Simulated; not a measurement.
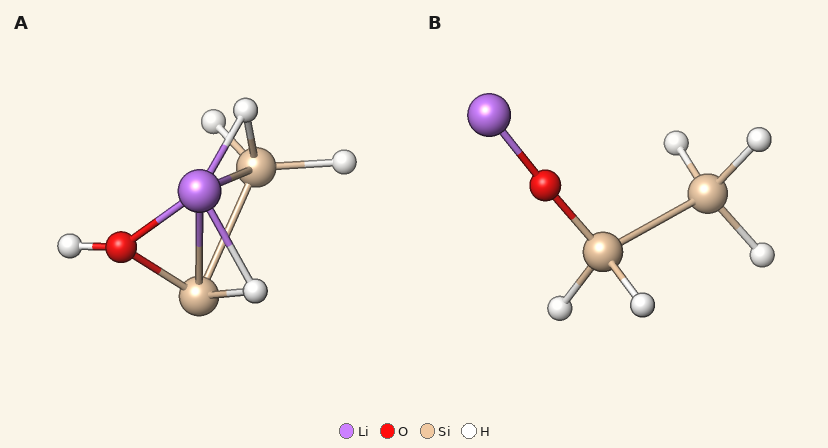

2 stationary structures of one formula. Geometries: PBE0-D4/def2-TZVP. Electronic energies: RHF-CCSD(T) (frozen core)/def2-TZVPP, without zero-point energy. No frequency run is at hand to confirm each as a minimum. Each is one conformer, not always the lowest.

> Rank them by energy, lowest first.

B is lowest; A lies 108.2 kJ/mol above it.

Give E(B) − E(A) in kJ/mol at these levels too: B3LYP-D4/def2-TZVPP; ωB97M-V/def2-TZVPP; RHF-CCSD(T) (frozen core)/def2-TZVPP; PBE-D4/def2-TZVPP; r2SCAN-D4/def2-TZVPP; PBE0-D4/def2-TZVPP; PBE0-D4/def2-TZVP.

```csv
level,E(B) − E(A) (kJ/mol)
B3LYP-D4/def2-TZVPP,−112.5
ωB97M-V/def2-TZVPP,−97.5
RHF-CCSD(T) (frozen core)/def2-TZVPP,−108.2
PBE-D4/def2-TZVPP,−88.2
r2SCAN-D4/def2-TZVPP,−108.1
PBE0-D4/def2-TZVPP,−97.0
PBE0-D4/def2-TZVP,−101.6
```

Timing: 14 timed runs behind this (inputs of 9 atoms) took 2.7 to 65 s of wall time each (median 5.5 s), on 2 threads of Arm Neoverse V1. The hosts were shared, so the times are rough. The program was a development build.
